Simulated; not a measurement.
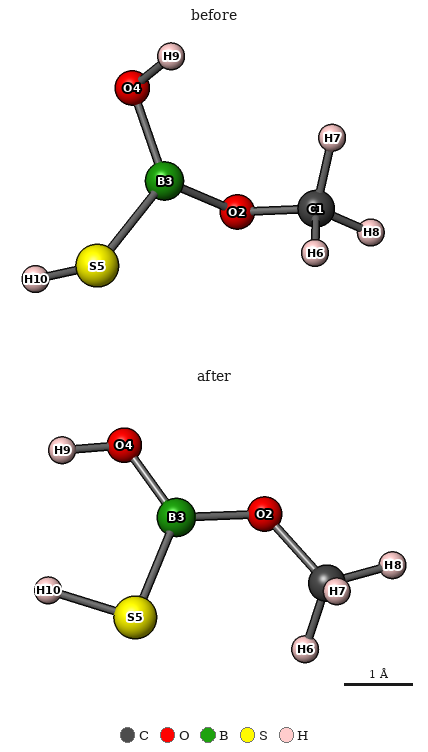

The structure of CH5BO2S (coarse preliminary run) before (top) and after (bottom) a relaxation, at one scale.

The picture is a ball-and-stick view, seen face on.

The start comes from a force field.

All numbers below come from an electronic-structure code, RKS PBE-D4/def2-SVP. Settings: force threshold 0.03 eV/Å; at most 200 steps.

Summarise the run.

Answer. The atom that moves furthest after the best rigid fit is H9 (1.88 Å). Largest moves by element: H 1.88 Å, O 1.07 Å, S 0.59 Å, B 0.41 Å, C 0.27 Å. Among the contacts that change: O2–B3 1.466 → 1.363 Å, B3–O4 1.463 → 1.370 Å, O4–H9 1.059 → 0.970 Å, C1–O2 1.354 → 1.414 Å. Among the angles between lasting bonds that change: C1–O2–B3 109.1° → 123.1°, B3–O4–H9 102.9° → 113.6°, O4–B3–S5 117.9° → 124.9°. Among other motions, groups turn about B3–O4 by about 90°, O2–B3 by about 90°, B3–S5 by about 85°. After 23 accepted moves (26 points after the start) the energy has fallen by 1.950 eV. The largest force component goes from 3 to 0.011 eV/Å. The line search rejected the trial steps at points 17, 19, 21 of the run, counted from 0. The forces were under the threshold at step 15 (counted from 0), but the run went on from there.

Run time: a run of the calculation behind this (10 atoms in its input) took 10 s on 4 threads of AMD EPYC 9R45. The command was `dft run in.yaml --threads 4 --pin off --events-out ev --progress --plain --max-ram 10444MiB`. The host was shared, so the time is rough. The program was a development build.
